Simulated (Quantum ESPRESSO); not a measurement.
# CdS, zinc blende or diamond type, strained in the (001) plane, stepped through biaxial strain in the plane, part 3 of 6

Aim: how the results for CdS, zinc blende or diamond type, strained in the (001) plane change with biaxial strain in the plane.

Quantum ESPRESSO 7.5; plane-wave DFT, PBE, GBRV ultrasoft pseudopotentials.

So far. Step 2 (Variable-cell relaxation of the reference):  The last row is no step: it is a fresh SCF in the final cell with a new plane-wave basis, +2 meV from the row before. Step 3 (Relaxing cell and ions, -4 %):  The last row is no step: it is a fresh SCF in the final cell with a new plane-wave basis, -9 meV from the row before.

**5. Complex band structure, -4 %**

Level of this step: complex band structure by pwcond; plane-wave DFT, PBE, GBRV ultrasoft pseudopotentials (Quantum ESPRESSO).

pwcond with ikind = 0 solves for the decaying states at each energy.

The input, m0.cbs.in:

```
&inputcond
  outdir = './out'
  prefixl = 'm0.scf'
  band_file = 'm0.cbs'
  ikind = 0
  ewind = 4.0
  epsproj = 1e-05
  nz1 = 7
  energy0 = 3.0
  denergy = -0.1
/
3
  0.00000000 0.00000000 1.00000000
  0.50000000 0.00000000 1.00000000
  0.50000000 0.50000000 1.00000000
41
```

Launch:

```
OMP_NUM_THREADS=1 mpirun -n 4 pwcond.x -in m0.cbs.in > m0.cbs.out
```

What it wrote:

```text
[banner, memory and clock lines left out]
Program PWCOND v.7.5 starts

          URL

     ./out/m0.scf.save/

     IMPORTANT: XC functional enforced from input :
     Exchange-correlation= PBE
                           (   1   4   3   4   0   0   0)
     Any further DFT definition will be discarded
     Please, verify this is what you really want

     Check: negative core charge=   -0.000002

     negative rho (up, down):  4.139E-02 0.000E+00
     Reading collected, re-writing distributed wavefunctions

===== INPUT FILE containing the left lead =====

     GEOMETRY:

     lattice parameter (alat)  =       7.5973  a.u.
     the volume                =     683.6103 (a.u.)^3
     the cross section         =      57.7185 (a.u.)^2
     l of the unit cell        =       1.5590 (alat)
     number of atoms/cell      =            4
     number of atomic types    =            2

     crystal axes: (cart. coord. in units of alat)
               a(1) = (  1.0000  0.0000  0.0000 )
               a(2) = (  0.0000  1.0000  0.0000 )
               a(3) = (  0.0000  0.0000  1.5590 )

   Cartesian axes

     site n.     atom                  positions (alat units)
          1        Cd     tau(  1)=(  0.0000  0.0000  1.5590  )
          2        S      tau(  2)=(  0.5000  0.0000  0.3897  )
          3        Cd     tau(  3)=(  0.5000  0.5000  0.7795  )
          4        S      tau(  4)=(  0.0000  0.5000  1.1692  )

     nr1s                      =           32
     nr2s                      =           32
     nr3s                      =           48
     nr1sx                     =           32
     nr2sx                     =           32
     nr3sx                     =           48
     nr1                       =           36
     nr2                       =           36
     nr3                       =           54
     nr1x                      =           36
     nr2x                      =           36
     nr3x                      =           54

 _______________________________
  Radii of nonlocal spheres:

     type       ibeta     ang. mom.          radius (alat units)
       Cd         1         0                    0.3091
       Cd         2         0                    0.3091
       Cd         3         1                    0.3091
       Cd         4         1                    0.3091
       Cd         5         2                    0.3091
       Cd         6         2                    0.3091
       S          1         0                    0.1985
       S          2         0                    0.1985
       S          3         1                    0.1985
       S          4         1                    0.1985
       S          5         2                    0.1985
       S          6         2                    0.1985
----- General information -----

----- Complex band structure calculation -----

     nrx                       =           32
     nry                       =           32
     nz1                       =            7

     energy0               =         3.0E+00
     denergy               =        -1.0E-01
     nenergy               =         41
     ecut2d                =         4.0E+01
     ewind                 =         4.0E+00
     epsproj               =         1.0E-05

     number of k_|| points=    3
                       cryst. coord.
        k(    1) = (   0.0000000   0.0000000), wk =   0.3333333
        k(    2) = (   0.5000000   0.0000000), wk =   0.3333333
        k(    3) = (   0.5000000   0.5000000), wk =   0.3333333
----- Information about left lead -----

     nocros                   =           18
     noins                    =           54
     norb                     =           90
     norbf                    =           90
     nrz                      =           48

      iorb      type   ibeta   ang. mom.   m       position (alat)
        1        1       1        0        1   taunew(   1)=(  0.0000  0.0000  0.0000)
        2        1       2        0        1   taunew(   2)=(  0.0000  0.0000  0.0000)
        3        1       3        1        1   taunew(   3)=(  0.0000  0.0000  0.0000)
        4        1       3        1        2   taunew(   4)=(  0.0000  0.0000  0.0000)
        5        1       3        1        3   taunew(   5)=(  0.0000  0.0000  0.0000)
        6        1       4        1        1   taunew(   6)=(  0.0000  0.0000  0.0000)
        7        1       4        1        2   taunew(   7)=(  0.0000  0.0000  0.0000)
        8        1       4        1        3   taunew(   8)=(  0.0000  0.0000  0.0000)
        9        1       5        2        1   taunew(   9)=(  0.0000  0.0000  0.0000)
       10        1       5        2        2   taunew(  10)=(  0.0000  0.0000  0.0000)
       11        1       5        2        3   taunew(  11)=(  0.0000  0.0000  0.0000)
       12        1       5        2        4   taunew(  12)=(  0.0000  0.0000  0.0000)
       13        1       5        2        5   taunew(  13)=(  0.0000  0.0000  0.0000)
       14        1       6        2        1   taunew(  14)=(  0.0000  0.0000  0.0000)
       15        1       6        2        2   taunew(  15)=(  0.0000  0.0000  0.0000)
       16        1       6        2        3   taunew(  16)=(  0.0000  0.0000  0.0000)
       17        1       6        2        4   taunew(  17)=(  0.0000  0.0000  0.0000)
       18        1       6        2        5   taunew(  18)=(  0.0000  0.0000  0.0000)
       19        2       1        0        1   taunew(  19)=(  0.5000  0.0000  0.3897)
       20        2       2        0        1   taunew(  20)=(  0.5000  0.0000  0.3897)
       21        2       3        1        1   taunew(  21)=(  0.5000  0.0000  0.3897)
       22        2       3        1        2   taunew(  22)=(  0.5000  0.0000  0.3897)
       23        2       3        1        3   taunew(  23)=(  0.5000  0.0000  0.3897)
       24        2       4        1        1   taunew(  24)=(  0.5000  0.0000  0.3897)
       25        2       4        1        2   taunew(  25)=(  0.5000  0.0000  0.3897)
       26        2       4        1        3   taunew(  26)=(  0.5000  0.0000  0.3897)
       27        2       5        2        1   taunew(  27)=(  0.5000  0.0000  0.3897)
       28        2       5        2        2   taunew(  28)=(  0.5000  0.0000  0.3897)
       29        2       5        2        3   taunew(  29)=(  0.5000  0.0000  0.3897)
       30        2       5        2        4   taunew(  30)=(  0.5000  0.0000  0.3897)
       31        2       5        2        5   taunew(  31)=(  0.5000  0.0000  0.3897)
       32        2       6        2        1   taunew(  32)=(  0.5000  0.0000  0.3897)
       33        2       6        2        2   taunew(  33)=(  0.5000  0.0000  0.3897)
       34        2       6        2        3   taunew(  34)=(  0.5000  0.0000  0.3897)
       35        2       6        2        4   taunew(  35)=(  0.5000  0.0000  0.3897)
       36        2       6        2        5   taunew(  36)=(  0.5000  0.0000  0.3897)
       37        1       1        0        1   taunew(  37)=(  0.5000  0.5000  0.7795)
       38        1       2        0        1   taunew(  38)=(  0.5000  0.5000  0.7795)
       39        1       3        1        1   taunew(  39)=(  0.5000  0.5000  0.7795)
       40        1       3        1        2   taunew(  40)=(  0.5000  0.5000  0.7795)
       41        1       3        1        3   taunew(  41)=(  0.5000  0.5000  0.7795)
       42        1       4        1        1   taunew(  42)=(  0.5000  0.5000  0.7795)
       43        1       4        1        2   taunew(  43)=(  0.5000  0.5000  0.7795)
       44        1       4        1        3   taunew(  44)=(  0.5000  0.5000  0.7795)
       45        1       5        2        1   taunew(  45)=(  0.5000  0.5000  0.7795)
       46        1       5        2        2   taunew(  46)=(  0.5000  0.5000  0.7795)
       47        1       5        2        3   taunew(  47)=(  0.5000  0.5000  0.7795)
       48        1       5        2        4   taunew(  48)=(  0.5000  0.5000  0.7795)
       49        1       5        2        5   taunew(  49)=(  0.5000  0.5000  0.7795)
       50        1       6        2        1   taunew(  50)=(  0.5000  0.5000  0.7795)
       51        1       6        2        2   taunew(  51)=(  0.5000  0.5000  0.7795)
       52        1       6        2        3   taunew(  52)=(  0.5000  0.5000  0.7795)
       53        1       6        2        4   taunew(  53)=(  0.5000  0.5000  0.7795)
       54        1       6        2        5   taunew(  54)=(  0.5000  0.5000  0.7795)
       55        2       1        0        1   taunew(  55)=(  0.0000  0.5000  1.1692)
       56        2       2        0        1   taunew(  56)=(  0.0000  0.5000  1.1692)
       57        2       3        1        1   taunew(  57)=(  0.0000  0.5000  1.1692)
       58        2       3        1        2   taunew(  58)=(  0.0000  0.5000  1.1692)
       59        2       3        1        3   taunew(  59)=(  0.0000  0.5000  1.1692)
       60        2       4        1        1   taunew(  60)=(  0.0000  0.5000  1.1692)
       61        2       4        1        2   taunew(  61)=(  0.0000  0.5000  1.1692)
       62        2       4        1        3   taunew(  62)=(  0.0000  0.5000  1.1692)
       63        2       5        2        1   taunew(  63)=(  0.0000  0.5000  1.1692)
       64        2       5        2        2   taunew(  64)=(  0.0000  0.5000  1.1692)
       65        2       5        2        3   taunew(  65)=(  0.0000  0.5000  1.1692)
       66        2       5        2        4   taunew(  66)=(  0.0000  0.5000  1.1692)
       67        2       5        2        5   taunew(  67)=(  0.0000  0.5000  1.1692)
       68        2       6        2        1   taunew(  68)=(  0.0000  0.5000  1.1692)
       69        2       6        2        2   taunew(  69)=(  0.0000  0.5000  1.1692)
       70        2       6        2        3   taunew(  70)=(  0.0000  0.5000  1.1692)
       71        2       6        2        4   taunew(  71)=(  0.0000  0.5000  1.1692)
       72        2       6        2        5   taunew(  72)=(  0.0000  0.5000  1.1692)
       73        1       1        0        1   taunew(  73)=(  0.0000  0.0000  1.5590)
       74        1       2        0        1   taunew(  74)=(  0.0000  0.0000  1.5590)
       75        1       3        1        1   taunew(  75)=(  0.0000  0.0000  1.5590)
       76        1       3        1        2   taunew(  76)=(  0.0000  0.0000  1.5590)
       77        1       3        1        3   taunew(  77)=(  0.0000  0.0000  1.5590)
       78        1       4        1        1   taunew(  78)=(  0.0000  0.0000  1.5590)
       79        1       4        1        2   taunew(  79)=(  0.0000  0.0000  1.5590)
       80        1       4        1        3   taunew(  80)=(  0.0000  0.0000  1.5590)
       81        1       5        2        1   taunew(  81)=(  0.0000  0.0000  1.5590)
       82        1       5        2        2   taunew(  82)=(  0.0000  0.0000  1.5590)
       83        1       5        2        3   taunew(  83)=(  0.0000  0.0000  1.5590)
       84        1       5        2        4   taunew(  84)=(  0.0000  0.0000  1.5590)
       85        1       5        2        5   taunew(  85)=(  0.0000  0.0000  1.5590)
       86        1       6        2        1   taunew(  86)=(  0.0000  0.0000  1.5590)
       87        1       6        2        2   taunew(  87)=(  0.0000  0.0000  1.5590)
       88        1       6        2        3   taunew(  88)=(  0.0000  0.0000  1.5590)
       89        1       6        2        4   taunew(  89)=(  0.0000  0.0000  1.5590)
       90        1       6        2        5   taunew(  90)=(  0.0000  0.0000  1.5590)
 ngper, shell number =          185          28
 ngper, n2d =          185         144
---  E-Ef =    3.0000000  k =    0.0000000   0.0000000
---  ie =          1  ik =          1
 Nchannels of the left tip =            1
 Right moving states:
   k1(2pi/a)   k2(2pi/a)   E-Ef (eV)
   0.4352637   0.0000000   3.0000000
 Left moving states:
   k1(2pi/a)   k2(2pi/a)   E-Ef (eV)
  -0.4352637   0.0000000   3.0000000

---  E-Ef =    2.9000000  k =    0.0000000   0.0000000
---  ie =          2  ik =          1
 Nchannels of the left tip =            1
 Right moving states:
   k1(2pi/a)   k2(2pi/a)   E-Ef (eV)
   0.4155613   0.0000000   2.9000000
 Left moving states:
   k1(2pi/a)   k2(2pi/a)   E-Ef (eV)
  -0.4155610   0.0000000   2.9000000
[... further energies and points left out ...]
---  E-Ef =   -0.9000000  k =    0.5000000   0.5000000
---  ie =         40  ik =          3
 Nchannels of the left tip =            0
 Right moving states:
   k1(2pi/a)   k2(2pi/a)   E-Ef (eV)
 Left moving states:
   k1(2pi/a)   k2(2pi/a)   E-Ef (eV)

---  E-Ef =   -1.0000000  k =    0.5000000   0.5000000
---  ie =         41  ik =          3
 Nchannels of the left tip =            0
 Right moving states:
   k1(2pi/a)   k2(2pi/a)   E-Ef (eV)
 Left moving states:
   k1(2pi/a)   k2(2pi/a)   E-Ef (eV)

Note: The following floating-point exceptions are signalling: IEEE_UNDERFLOW_FLAG IEEE_DENORMAL
Note: The following floating-point exceptions are signalling: IEEE_UNDERFLOW_FLAG IEEE_DENORMAL
Note: The following floating-point exceptions are signalling: IEEE_UNDERFLOW_FLAG IEEE_DENORMAL
Note: The following floating-point exceptions are signalling: IEEE_UNDERFLOW_FLAG IEEE_DENORMAL
```

Run time: 7.9 min. Hardware: 4 MPI ranks of Intel Xeon Platinum 8259CL at 2.50GHz (Skylake/Cascade Lake), shared host; peak memory 0.36 GiB.

K across = (0, 0) in the cell's reciprocal vectors; values within 0.0025 1/Å of each other count once, columns are sorted by size at each energy, a dash where no further value was kept. The Im kz of the slowest decaying states by energy, zero at the highest filled level of the SCF mesh:

| energy (eV) | decay 1 (Å⁻¹) | decay 2 (Å⁻¹) | decay 3 (Å⁻¹) |
| --- | --- | --- | --- |
| -1.000 | 1.15 | 1.51 | 1.71 |
| -0.500 | 1.12 | 1.48 | 1.71 |
| 0.000 | 0.013 | 0.093 | 1.09 |
| 0.500 | 0.098 | 0.29 | 1.05 |
| 1.000 | 0.38 | 1.00 | 1.39 |
| 1.500 | 0.433 | 0.939 | 1.36 |
| 2.000 | 0.464 | 0.863 | 1.33 |
| 2.500 | 0.48 | 0.669 | 0.878 |
| 3.000 | 0.484 | 0.52 | 0.816 |

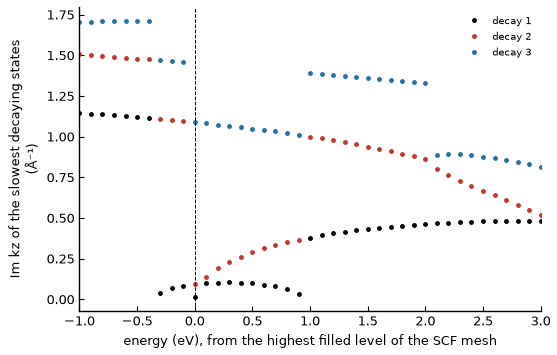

Im kz of the slowest decaying states against energy.

K across = (1/2, 0) in the cell's reciprocal vectors; values within 0.0025 1/Å of each other count once, columns are sorted by size at each energy, a dash where no further value was kept. The Im kz of the slowest decaying states by energy, zero at the highest filled level of the SCF mesh:

| energy (eV) | decay 1 (Å⁻¹) | decay 2 (Å⁻¹) | decay 3 (Å⁻¹) |
| --- | --- | --- | --- |
| -1.00 | 0.056 | 0.971 | - |
| -0.70 | 0.162 | 0.654 | 1.4 |
| -0.40 | 0.211 | 0.79 | 1.44 |
| -0.10 | 0.241 | 0.883 | 1.43 |
| 0.00 | 0.248 | 0.898 | 1.43 |
| 0.20 | 0.26 | 0.918 | 1.42 |
| 0.50 | 0.271 | 0.932 | 1.42 |
| 0.80 | 0.275 | 0.936 | 1.41 |
| 1.20 | 0.269 | 0.933 | 1.41 |
| 1.50 | 0.257 | 0.925 | 1.35 |
| 1.80 | 0.238 | 0.914 | 1.21 |
| 2.10 | 0.207 | 0.901 | - |
| 2.40 | 0.161 | 0.886 | 1.07 |
| 2.70 | 0.069 | 0.869 | 1.01 |
| 3.00 | 0.849 | 0.954 | 1.76 |

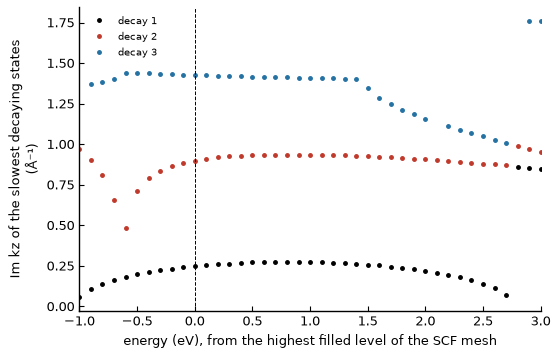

Im kz of the slowest decaying states against energy.

K across = (1/2, 1/2) in the cell's reciprocal vectors; values within 0.0025 1/Å of each other count once, columns are sorted by size at each energy, a dash where no further value was kept. Table of Im kz of the slowest decaying states by energy, zero at the highest filled level of the SCF mesh:

| energy (eV) | decay 1 (Å⁻¹) | decay 2 (Å⁻¹) | decay 3 (Å⁻¹) |
| --- | --- | --- | --- |
| -1.00 | 0.383 | 0.472 | 1.58 |
| -0.70 | 0.405 | 0.491 | 1.59 |
| -0.40 | 0.417 | 0.503 | 1.60 |
| -0.10 | 0.422 | 0.508 | 1.60 |
| 0.00 | 0.423 | 0.509 | 1.60 |
| 0.20 | 0.422 | 0.509 | 1.6 |
| 0.50 | 0.418 | 0.505 | 1.59 |
| 0.80 | 0.409 | 0.498 | 1.58 |
| 1.20 | 0.39 | 0.483 | 1.56 |
| 1.50 | 0.372 | 0.468 | 1.55 |
| 1.80 | 0.349 | 0.45 | 1.54 |
| 2.10 | 0.321 | 0.428 | 1.53 |
| 2.40 | 0.286 | 0.401 | 1.52 |
| 2.70 | 0.243 | 0.369 | 1.50 |
| 3.00 | 0.184 | 0.33 | 1.49 |

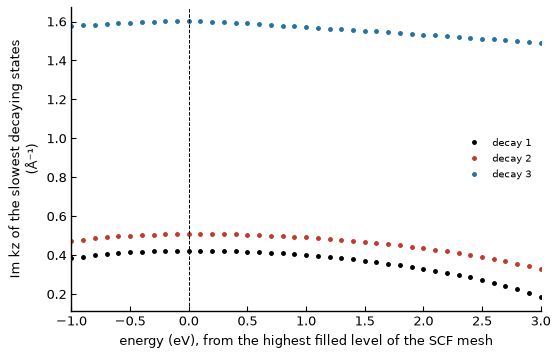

Im kz of the slowest decaying states against energy.

[end of part 3 of 6]

[Logs are printed without paths, hosts, clocks, repeated set-up lines and the standing remarks that a program may print on its own settings, such as how far it seeks lower states.]

[Hosts, paths, dates, database ids (printed as entryN), source tags and the programs' standing remarks are cut or masked in the printed files.]

[Maps of the electrostatic potential energy from the unnamed code leave out the sawtooth potential of an applied field or a dipole correction, so their vacuum need not be flat; planar profiles and work functions include it.]
